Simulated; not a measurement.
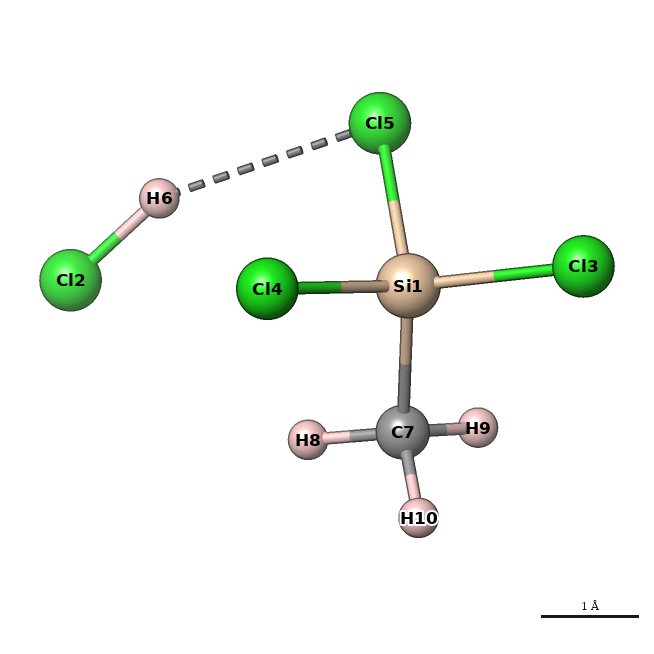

Broken lines mark hydrogen bonds. Computed geometry: PBE0-D4/def2-TZVP optimisation.

Tabulate the hydrogen bonds (donors O, N, F, S, Cl) with their geometry.

```json
{"D–H···A": "Cl2–H6···Cl5", "D–H (Å)": "1.28", "H···A (Å)": "2.53", "angle (°)": "157", "kind": "intermolecular"}
```

Cost: the PBE0-D4/def2-TZVP run behind this (10 atoms in its input) took 3.9 min of wall time on 8 threads of AMD EPYC. The host was shared, and the program was a development build.
